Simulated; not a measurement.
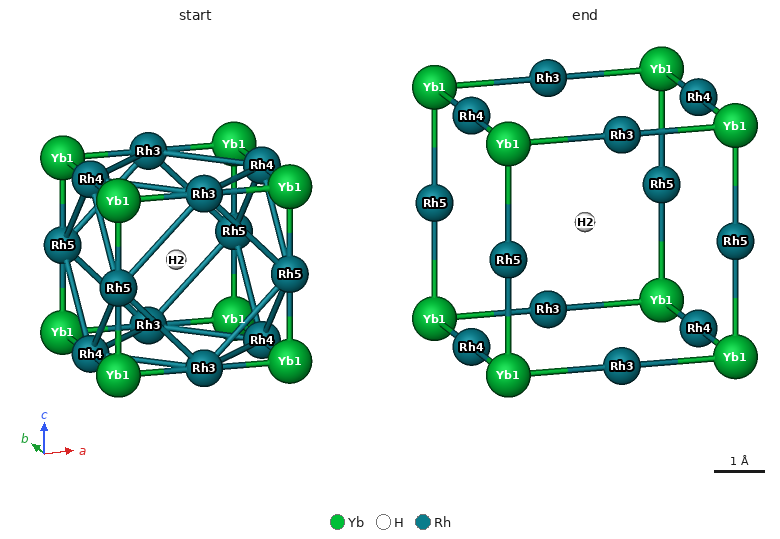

The structure of crystalline YbHRh$_{3}$ (a generated structure, set up in Pm-3m) (coarse preliminary run) before (left) and after (right) a relaxation, at one scale.

A ball-and-stick model of the cell of the calculation, seen slightly off an axis.

Method: DFT PBE, scalar-relativistic, plane waves, PAW. Set-up: plane-wave cutoff 420 eV; k-point mesh 6 × 6 × 6; occupations gaussian; smearing width 0.1 eV; no spin polarisation; cell and atoms relaxed; force threshold 0.04 eV/Å; at most 70 steps.

### Summarise the run.

No atom moves by more than 0.005 Å relative to the cell. The volume changes by +132.5 %, with a = b = c 3.675 → 4.869 Å (+32.5 %). Some distances before and after: Rh3–Rh4 2.599 → 3.443 Å, Yb1–Rh3 1.838 → 2.434 Å. Near contacts open, among them: Rh3–Rh4 (2.60 → 3.44 Å), Rh3–Rh5 (2.60 → 3.44 Å), Rh4–Rh5 (2.60 → 3.44 Å). The space group stays Pm-3m (No. 221). After 10 accepted moves (12 points after the start) the energy has fallen by 6245 meV per atom. All forces vanish by symmetry, so only the cell relaxes. The pressure goes from 346.28 to 0.25 GPa. The SCF was repeated twice at an unchanged geometry on a basis and grid sized afresh for the cell, which shifted the energy by 330 meV per atom at most.

Limits of the set-up: 4f states are treated without a Hubbard U.

The PBE cell relaxation behind this (5 atoms in its input) took 2.2 min on one thread of Arm Neoverse N1, with a peak memory of 0.43 GiB. Command: `dft run input.yaml --threads 1 --pin off --max-ram 2048MiB --backend cpu --events-out ev --progress --plain --runs-dir out`. The host was shared, and the program was a development build.
